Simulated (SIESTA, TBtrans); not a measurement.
## Green-function transport: 9 atomic layers of InP(001), P-terminated, between Au(100) leads (relaxed at zero bias, lead layers held)

Aim: how much does the transmission of 9 atomic layers of InP(001), P-terminated, between Au(100) leads (relaxed at zero bias, lead layers held) hang on the level of theory, and what does each level cost? The current runs along the third cell vector; the first and last atoms are layers of the leads.

Program: SIESTA 5.4.2 and TBtrans 5.4.2. Level of theory: PBE, numerical atomic orbitals (DZP), PseudoDojo norm-conserving files converted to PSML; other levels are named step by step, in the first sound run; inputs show where later runs differ. Results are calculated unless marked as measured.

### 1. Starting point

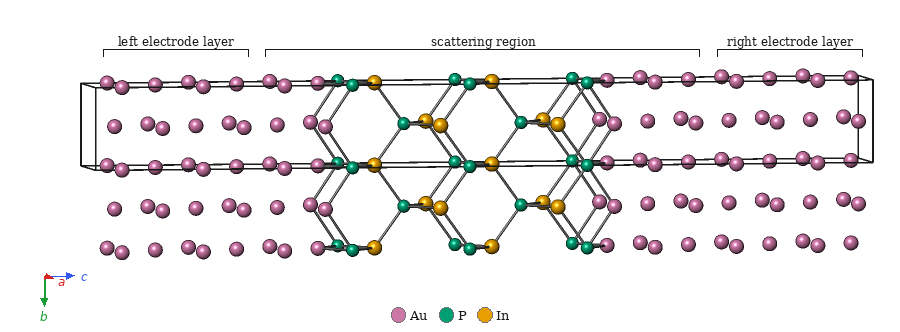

The starting structure, seen from the side, with the c axis across the page (gold pink, phosphorus teal, indium orange). 1×2×1 cells are drawn. Some periodic images of atoms are drawn too.

The cell holds 35 atoms: 26 Au, 5 P and 4 In. Cell: a = 4.170 Å, b = 4.170 Å, c = 39.848 Å, α = 90.0°, β = 90.0°, γ = 90.0°. Regions: left electrode layer, 8 atoms (8 Au); scattering region, 19 atoms (10 Au, 5 P and 4 In); right electrode layer, 8 atoms (8 Au). The structure's axis is c.

### 2. Relaxation with the leads held

Contact distances set the coupling to the leads, so they are relaxed before any transport step; the lead layers are held so that they stay copies of the electrode cell.

RELAX.fdf

```
SystemLabel RELAX
NumberOfAtoms 35
NumberOfSpecies 3
%block ChemicalSpeciesLabel
  1 79 Au
  2 15 P
  3 49 In
%endblock ChemicalSpeciesLabel
LatticeConstant 1.0 Ang
%block LatticeVectors
  4.170000 0.000000 0.000000
  0.000000 4.170000 0.000000
  0.000000 0.000000 39.847819
%endblock LatticeVectors
AtomicCoordinatesFormat Ang
%block AtomicCoordinatesAndAtomicSpecies
  0.000000 0.000000 1.042500 1
  2.085000 2.085000 1.042500 1
  2.085000 0.000000 3.127500 1
  0.000000 2.085000 3.127500 1
  0.000000 0.000000 5.212500 1
  2.085000 2.085000 5.212500 1
  2.085000 0.000000 7.297500 1
  0.000000 2.085000 7.297500 1
  0.000000 0.000000 9.382500 1
  2.085000 2.085000 9.382500 1
  2.085000 0.000000 11.467500 1
  0.000000 2.085000 11.467500 1
  0.000000 0.000000 12.864953 2
  2.085000 0.000000 14.369067 3
  2.085000 2.085000 15.873181 2
  0.000000 2.085000 17.377295 3
  0.000000 0.000000 18.881410 2
  2.085000 0.000000 20.385524 3
  2.085000 2.085000 21.889638 2
  0.000000 2.085000 23.393752 3
  0.000000 0.000000 24.897866 2
  2.085000 0.000000 26.295319 1
  0.000000 2.085000 26.295319 1
  0.000000 0.000000 28.380319 1
  2.085000 2.085000 28.380319 1
  2.085000 0.000000 30.465319 1
  0.000000 2.085000 30.465319 1
  0.000000 0.000000 32.550319 1
  2.085000 2.085000 32.550319 1
  2.085000 0.000000 34.635319 1
  0.000000 2.085000 34.635319 1
  0.000000 0.000000 36.720319 1
  2.085000 2.085000 36.720319 1
  2.085000 0.000000 38.805319 1
  0.000000 2.085000 38.805319 1
%endblock AtomicCoordinatesAndAtomicSpecies
XC.Functional GGA
XC.Authors PBE
PAO.BasisSize DZP
PAO.EnergyShift 0.01 Ry
PAO.SplitNorm 0.15
Mesh.Cutoff 200 Ry
ElectronicTemperature 1200 K
Spin non-polarized
MaxSCFIterations 100
SCF.MustConverge false
SCF.DM.Tolerance 0.001
SCF.H.Tolerance 0.01 eV
SCF.Mixer.Method Pulay
SCF.Mixer.Weight 0.1
SCF.Mixer.History 8
WriteMullikenPop 1
%block kgrid.MonkhorstPack
  3 0 0 0.0
  0 3 0 0.0
  0 0 1 0.0
%endblock kgrid.MonkhorstPack
MD.TypeOfRun Broyden
MD.Steps 14
MD.MaxForceTol 0.1 eV/Ang
MD.MaxDispl 0.15 Ang
Geometry.Must.Converge false
WriteForces true
WriteMDXmol true
%block Geometry.Constraints
  atom [1 -- 8]
  atom [28 -- 35]
%endblock Geometry.Constraints
```

The run is started by

```
$ OMP_NUM_THREADS=1 mpirun -n 8 siesta RELAX.fdf > relax.out
```

What it wrote:

```text
[set-up: chosen lines alone; mixer, timer, moment and ruler lines and repeats of a warning are left out throughout]
                           *  WELCOME TO SIESTA  *
reinit: Reading from file RELAX.fdf
reinit: System Label: RELAX
Semicore shell(s) with  8 electrons included in the valence for Au
Semicore shell(s) with 10 electrons included in the valence for In
%block PAO.Basis                 # Define Basis set
# WARNING: This information might be incomplete!
Au                    5                    # Species label, number of l-shells
 n=5   0   1                         # n, l, Nzeta
   2.437
   1.000
 n=6   0   2                         # n, l, Nzeta
   6.130      4.444
   1.000      1.000
 n=5   1   1                         # n, l, Nzeta
   2.867
   1.000
 n=6   1   1                         # n, l, Nzeta
   6.130
   1.000
 n=5   2   2                         # n, l, Nzeta
   4.668      3.122
   1.000      1.000
P                     2                    # Species label, number of l-shells
 n=3   0   2                         # n, l, Nzeta
   4.859      3.414
   1.000      1.000
 n=3   1   2 P   1                   # n, l, Nzeta, Polarization, NzetaPol
   6.081      4.321
   1.000      1.000
In                    4                    # Species label, number of l-shells
 n=5   0   2                         # n, l, Nzeta
   6.130      4.466
   1.000      1.000
 n=5   1   2                         # n, l, Nzeta
   8.345      6.217
   1.000      1.000
 n=4   2   1                         # n, l, Nzeta
   3.597
   1.000
 n=5   2   1                         # n, l, Nzeta
   8.345
   1.000
%endblock PAO.Basis
siesta: System type = bulk
initatomlists: Number of atoms, orbitals, and projectors:     35   631   812
redata: Spin configuration                          = none
redata: Mesh Cutoff                                 =   200.0000 Ry
redata: Max. number of SCF Iter                     =      100
Total number of electrons:   571.000000
siesta: k-grid: Number of k-points = 5
  [ 1 -- 8 ]
  [ 28 -- 35 ]
                        Begin Broyden opt. move =      0
Attempting to read DM from file... Failed...
InitMesh: MESH = 36 x 36 x 360 = 466560
InitMesh: Mesh cutoff (required, used) =   200.000   205.985 Ry
[...]
iscf     Eharris(eV)        E_KS(eV)     FreeEng(eV)     dDmax    Ef(eV) dHmax(eV)
   scf:    1  -104692.159931  -110219.094573  -110220.161047  1.717425 -0.149841361.654117
   scf:    2   837153.212707   187503.055113   187502.695437 28.184919 -0.550078**********
   scf:    3   -96514.486800  -109914.951105  -109915.810891 28.519018 -0.536503239.549942
   scf:    4  -112703.306617  -112867.308328  -112867.871706  6.161986 -1.271327 46.287263
   scf:    5  -112979.047688  -112946.064783  -112946.674754  0.501490 -1.391801 23.017943
   scf:    6  -112971.815830  -112967.928878  -112968.455406  0.423938 -1.583001 17.090917
   scf:    7  -112964.870912  -112971.582268  -112972.105881  0.079931 -1.598301 12.378773
   scf:    8  -112990.832500  -112983.720879  -112984.229216  0.211114 -1.753582  6.626182
   scf:    9  -112983.059947  -112985.115550  -112985.609499  0.199854 -1.963471 10.817037
   scf:   10  -112986.388460  -112985.822466  -112986.315605  0.025345 -1.972103  9.082275
   scf:   11  -112968.074124  -112982.527450  -112983.040654  0.098927 -2.188222 16.429856
   scf:   12  -112987.700250  -112987.358788  -112987.848795  0.072584 -2.083801  0.372773
[... 79 or more further cycles, with the geometry moves between them ...]
   scf:   13  -112987.841742  -112987.841748  -112988.315137  0.000165 -2.138706  0.003703
SCF Convergence by DM+H criterion
max |DM_out - DM_in|         :     0.0001650432
max |H_out - H_in|      (eV) :     0.0037032956
SCF cycle converged after 13 iterations
[...]
siesta: E_KS(eV) =          -112987.8417
[...]
Max    0.118401    constrained
[...]
Begin Broyden opt. move =      6
[...]
InitMesh: MESH = 36 x 36 x 360 = 466560
InitMesh: Mesh cutoff (required, used) =   200.000   205.985 Ry
[...]
iscf     Eharris(eV)        E_KS(eV)     FreeEng(eV)     dDmax    Ef(eV) dHmax(eV)
   scf:    1  -112976.078013  -112983.986429  -112984.471480  0.096716 -2.114551 13.859819
   scf:    2   108888.578685   -39179.641891   -39180.275365 21.375642 -0.129745**********
   scf:    3  -113171.886234  -112941.906769  -112942.339512 21.183424 -2.146599 47.881192
   scf:    4  -112985.211607  -112986.054253  -112986.520343  0.197874 -2.112077  7.706675
   scf:    5  -112987.789044  -112987.741804  -112988.211923  0.063657 -2.127400  2.417148
   scf:    6  -112987.815683  -112987.805681  -112988.276616  0.012612 -2.131402  1.432997
   scf:    7  -112987.848366  -112987.830689  -112988.301718  0.004506 -2.132870  0.956779
   scf:    8  -112987.859322  -112987.847581  -112988.318162  0.004430 -2.135407  0.517940
   scf:    9  -112987.856756  -112987.853873  -112988.324111  0.004601 -2.137951  0.157656
   scf:   10  -112987.854179  -112987.854406  -112988.324609  0.002047 -2.138934  0.046593
   scf:   11  -112987.854281  -112987.854364  -112988.324662  0.000451 -2.138630  0.007131
SCF Convergence by DM+H criterion
max |DM_out - DM_in|         :     0.0004511644
max |H_out - H_in|      (eV) :     0.0071306892
SCF cycle converged after 11 iterations
[...]
siesta: E_KS(eV) =          -112987.8544
[...]
Max    0.077145    constrained
[...]
outcoor: Relaxed atomic coordinates (Ang):
[...]
siesta: Final energy (eV):
siesta:  Band Struct. =  -17609.809911
siesta:       Kinetic =   34934.030003
siesta:       Hartree =  221261.521285
siesta:         Edftu =       0.000000
siesta:       Eso     =       0.000000
siesta:    Ext. field =       0.000000
siesta:         Exch. =  -19644.670307
siesta:         Corr. =   -1233.936157
siesta:     Bulk bias =       0.000000
siesta:   Exch.-corr. =  -20878.606464
siesta:  Ion-electron = -480286.253674
siesta:       Ion-ion =  131981.454486
siesta:       Ekinion =       0.000000
siesta: D3 dispersion =       0.000000
siesta:         Total = -112987.854364
siesta:         Fermi =      -2.138630
[...]
WARNING: BASIS_ENTHALPY and BASIS_HARRIS_ENTHALPY files are deprecated. They will be removed in future releases.
[...]
Job completed
Job completed
```

It took 3.3 min on 8 MPI ranks of Arm Neoverse V1, shared host; peak memory 1.7 GiB.

The steps of the relaxation:

| step | energy less that of the first step (eV) |
| --- | --- |
| 1 | 0.0000 |
| 2 | -0.1041 |
| 3 | -0.3235 |
| 4 | -0.4297 |
| 5 | -0.4690 |
| 6 | -0.4764 |

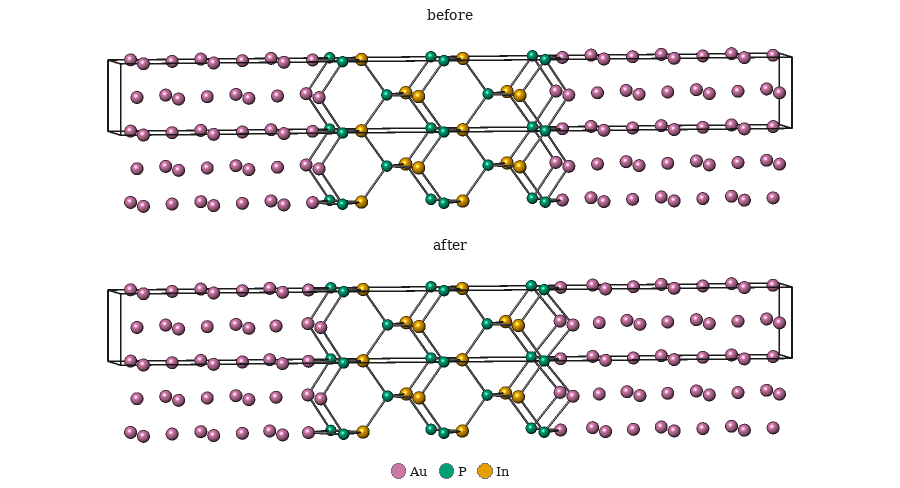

Before and after, at one scale.

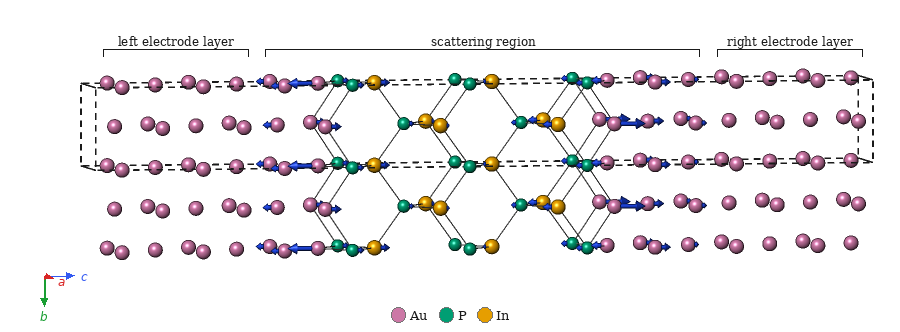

Displacements in the relaxation, exaggerated; the longest in the cell stands for 0.25 Å. 1×2×1 cells are drawn. Some periodic images of atoms are drawn too.

The atoms that moved most (Å):

| atom | dx | dy | dz | length |
| --- | --- | --- | --- | --- |
| Au23 | 0.000 | 0.000 | 0.249 | 0.249 |
| Au11 | 0.000 | 0.000 | -0.243 | 0.243 |
| Au25 | 0.000 | 0.000 | 0.105 | 0.105 |
| Au12 | 0.000 | 0.000 | 0.103 | 0.103 |
| Au22 | 0.000 | 0.000 | -0.102 | 0.102 |
| Au24 | 0.000 | 0.000 | 0.097 | 0.097 |
| In14 | 0.000 | 0.000 | 0.094 | 0.094 |
| In20 | 0.000 | 0.000 | -0.093 | 0.093 |

The relaxed structure:

```xyz
35
Lattice="4.1700 0.0000 0.0000 0.0000 4.1700 0.0000 0.0000 0.0000 39.8478" Properties=species:S:1:pos:R:3 pbc="T T T"
Au    0.0000    0.0000    1.0425
Au    2.0850    2.0850    1.0425
Au    2.0850    0.0000    3.1275
Au    0.0000    2.0850    3.1275
Au    0.0000    0.0000    5.2125
Au    2.0850    2.0850    5.2125
Au    2.0850    0.0000    7.2975
Au    0.0000    2.0850    7.2975
Au    0.0000    0.0000    9.3023
Au    2.0850    2.0850    9.2955
Au    2.0850    0.0000   11.2243
Au    0.0000    2.0850   11.5708
P     0.0000    0.0000   12.9304
In    2.0850    0.0000   14.4633
P     2.0850    2.0850   15.9242
In    0.0000    2.0850   17.4067
P     0.0000    0.0000   18.8814
In    2.0850    0.0000   20.3561
P     2.0850    2.0850   21.8389
In    0.0000    2.0850   23.3003
P     0.0000    0.0000   24.8344
Au    2.0850    0.0000   26.1929
Au    0.0000    2.0850   26.5447
Au    0.0000    0.0000   28.4770
Au    2.0850    2.0850   28.4853
Au    2.0850    0.0000   30.5127
Au    0.0000    2.0850   30.5167
Au    0.0000    0.0000   32.5503
Au    2.0850    2.0850   32.5503
Au    2.0850    0.0000   34.6353
Au    0.0000    2.0850   34.6353
Au    0.0000    0.0000   36.7203
Au    2.0850    2.0850   36.7203
Au    2.0850    0.0000   38.8053
Au    0.0000    2.0850   38.8053
```

Numbers from this step:

| Item | Value |
| --- | --- |
| free energy | -112988.3247 eV |
| Fermi energy | -2.139 eV |
| orbitals | 631 |
| largest force component on a free atom | 0.07715 eV/Å |
| geometry steps | 7 |

The path lists 6 of the run's 7 geometries; the energy of the last one is missing from the table. From the first geometry to the last the energy changes by -0.489 eV.

### 3. The electrode

This step: PBE, numerical atomic orbitals (DZP), PseudoDojo norm-conserving files converted to PSML; periodic bulk run (SIESTA 5.4.2).

System of this step: principal layer of the lead. The cell holds 8 atoms: 8 Au. Its edges and angles: a = 4.170 Å, b = 4.170 Å, c = 8.340 Å, α = 90.0°, β = 90.0°, γ = 90.0°. The structure's axis is c.

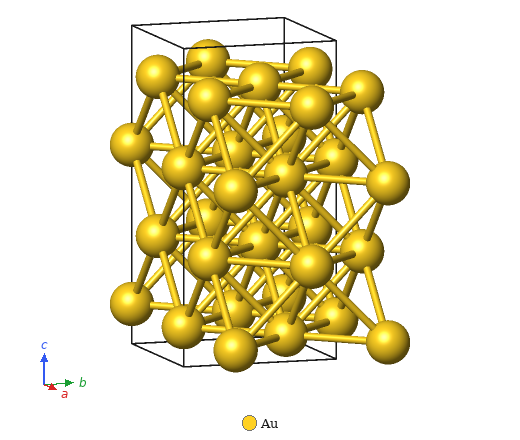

The cell of this step (gold yellow). 2×1×1 cells are drawn. Some periodic images of atoms are drawn too.

The half-infinite leads enter through self-energies, which come from the Hamiltonian of one bulk principal layer. This run also gives the lead's Fermi level, to which the junction is matched.

ELEC.fdf

```
SystemLabel ELEC
NumberOfAtoms 8
NumberOfSpecies 3
%block ChemicalSpeciesLabel
  1 79 Au
  2 15 P
  3 49 In
%endblock ChemicalSpeciesLabel
LatticeConstant 1.0 Ang
%block LatticeVectors
  4.170000 0.000000 0.000000
  0.000000 4.170000 0.000000
  0.000000 0.000000 8.340000
%endblock LatticeVectors
AtomicCoordinatesFormat Ang
%block AtomicCoordinatesAndAtomicSpecies
  0.000000 0.000000 1.042500 1
  2.085000 2.085000 1.042500 1
  2.085000 0.000000 3.127500 1
  0.000000 2.085000 3.127500 1
  0.000000 0.000000 5.212500 1
  2.085000 2.085000 5.212500 1
  2.085000 0.000000 7.297500 1
  0.000000 2.085000 7.297500 1
%endblock AtomicCoordinatesAndAtomicSpecies
XC.Functional GGA
XC.Authors PBE
PAO.BasisSize DZP
PAO.EnergyShift 0.01 Ry
PAO.SplitNorm 0.15
Mesh.Cutoff 300 Ry
ElectronicTemperature 300 K
Spin non-polarized
MaxSCFIterations 200
SCF.MustConverge true
SCF.DM.Tolerance 0.0001
SCF.H.Tolerance 0.001 eV
SCF.Mixer.Method Pulay
SCF.Mixer.Weight 0.05
SCF.Mixer.History 10
WriteMullikenPop 1
%block kgrid.MonkhorstPack
  6 0 0 0.0
  0 6 0 0.0
  0 0 12 0.0
%endblock kgrid.MonkhorstPack
Diag.ParallelOverK true
TS.HS.Save true
TS.DE.Save true
```

The run is started by

```
$ OMP_NUM_THREADS=1 mpirun -n 8 siesta ELEC.fdf > periodic.lead.out
```

What it wrote:

```text
[set-up: chosen lines alone; mixer, timer, moment and ruler lines and repeats of a warning are left out throughout]
                           *  WELCOME TO SIESTA  *
reinit: Reading from file ELEC.fdf
reinit: System Label: ELEC
Semicore shell(s) with  8 electrons included in the valence for Au
Semicore shell(s) with 10 electrons included in the valence for In
%block PAO.Basis                 # Define Basis set
# WARNING: This information might be incomplete!
Au                    5                    # Species label, number of l-shells
 n=5   0   1                         # n, l, Nzeta
   2.437
   1.000
 n=6   0   2                         # n, l, Nzeta
   6.130      4.444
   1.000      1.000
 n=5   1   1                         # n, l, Nzeta
   2.867
   1.000
 n=6   1   1                         # n, l, Nzeta
   6.130
   1.000
 n=5   2   2                         # n, l, Nzeta
   4.668      3.122
   1.000      1.000
P                     2                    # Species label, number of l-shells
 n=3   0   2                         # n, l, Nzeta
   4.859      3.414
   1.000      1.000
 n=3   1   2 P   1                   # n, l, Nzeta, Polarization, NzetaPol
   6.081      4.321
   1.000      1.000
In                    4                    # Species label, number of l-shells
 n=5   0   2                         # n, l, Nzeta
   6.130      4.466
   1.000      1.000
 n=5   1   2                         # n, l, Nzeta
   8.345      6.217
   1.000      1.000
 n=4   2   1                         # n, l, Nzeta
   3.597
   1.000
 n=5   2   1                         # n, l, Nzeta
   8.345
   1.000
%endblock PAO.Basis
siesta: System type = bulk
initatomlists: Number of atoms, orbitals, and projectors:      8   152   200
redata: Spin configuration                          = none
redata: Mesh Cutoff                                 =   300.0000 Ry
redata: Max. number of SCF Iter                     =      200
Total number of electrons:   152.000000
siesta: k-grid: Number of k-points = 240
Attempting to read DM from file... Failed...
InitMesh: MESH = 48 x 48 x 90 = 207360
InitMesh: Mesh cutoff (required, used) =   300.000   321.851 Ry
[...]
iscf     Eharris(eV)        E_KS(eV)     FreeEng(eV)     dDmax    Ef(eV) dHmax(eV)
   scf:    1   -32185.910798   -32225.055074   -32225.065596  1.796731  0.693016 11.990292
   scf:    2   -32236.641173   -32230.953244   -32230.963551  0.103014  0.419524 10.613905
   scf:    3   -32260.927681   -32251.847213   -32251.854933  0.662901 -1.443272  0.136670
   scf:    4   -32251.781225   -32251.820534   -32251.828362  0.018868 -1.514937  0.263518
   scf:    5   -32251.868657   -32251.850413   -32251.858054  0.016492 -1.559256  0.049754
   scf:    6   -32251.846700   -32251.849534   -32251.857133  0.007368 -1.545263  0.079564
   scf:    7   -32251.851424   -32251.850924   -32251.858540  0.005021 -1.556453  0.006072
mix: Pulay -- inversion failed, > SVD [rank/size] 4 / 6
   scf:    8   -32251.850933   -32251.850933   -32251.858547  0.000454 -1.555685  0.001430
   scf:    9   -32251.850932   -32251.850932   -32251.858547  0.000003 -1.555665  0.001424
   scf:   10   -32251.850932   -32251.850932   -32251.858547  0.000007 -1.555657  0.001343
   scf:   11   -32251.850932   -32251.850932   -32251.858547  0.000006 -1.555649  0.001265
   scf:   12   -32251.850932   -32251.850932   -32251.858548  0.000097 -1.555519  0.000104
SCF Convergence by DM+H criterion
max |DM_out - DM_in|         :     0.0000974670
max |H_out - H_in|      (eV) :     0.0001039715
SCF cycle converged after 12 iterations
[...]
siesta: E_KS(eV) =           -32251.8509
[...]
Max    0.027535    constrained
[...]
siesta: Final energy (eV):
siesta:  Band Struct. =   -5007.516818
siesta:       Kinetic =    9241.665178
siesta:       Hartree =    5919.500859
siesta:         Edftu =       0.000000
siesta:       Eso     =       0.000000
siesta:    Ext. field =       0.000000
siesta:         Exch. =   -5336.336898
siesta:         Corr. =    -329.981047
siesta:     Bulk bias =       0.000000
siesta:   Exch.-corr. =   -5666.317945
siesta:  Ion-electron =  -22022.385210
siesta:       Ion-ion =  -19724.313815
siesta:       Ekinion =       0.000000
siesta: D3 dispersion =       0.000000
siesta:         Total =  -32251.850932
siesta:         Fermi =      -1.555519
[...]
WARNING: BASIS_ENTHALPY and BASIS_HARRIS_ENTHALPY files are deprecated. They will be removed in future releases.
[...]
Mulliken Atomic Populations:
Atom #   charge [q] valence [e]  Species
     1     0.000000   19.000000  Au
     2     0.000000   19.000000  Au
     3    -0.000000   19.000000  Au
     4     0.000000   19.000000  Au
     5    -0.000000   19.000000  Au
     6     0.000000   19.000000  Au
     7    -0.000000   19.000000  Au
     8    -0.000000   19.000000  Au
--------------------
 Total    -0.000000
[...]
Job completed
Job completed
```

Run time: 12 s. Hardware: 8 MPI ranks; peak memory 1.5 GiB.

This step gave:

```
free energy                                    : -32251.8585 eV
Fermi energy                                   : -1.556 eV
orbitals                                       : 152
largest coupling past the next principal layer : 0 eV
```

SIESTA lists orbital radii in bohr. The longest on the lead's atoms, 6.13 bohr, is 3.24 Å, so two such orbitals overlap up to 6.49 Å; the nearest atoms of layers two apart are 10.63 Å apart. The projectors of the pseudopotentials let the Hamiltonian reach a little farther than the overlap.

A principal layer may touch only the next one. The stored Hamiltonian has no element past the next layer.

(Part 1 of 3 ends here.)

[Logs are printed without paths, hosts, clocks, repeated set-up lines and the standing remarks that a program may print on its own settings, such as how far it seeks lower states.]

[Hosts, paths, dates, database ids (printed as entryN), source tags and the programs' standing remarks are cut or masked in the printed files.]

[The hand estimate by Mott's formula is printed only where it lies within 25 % of the full integral.]
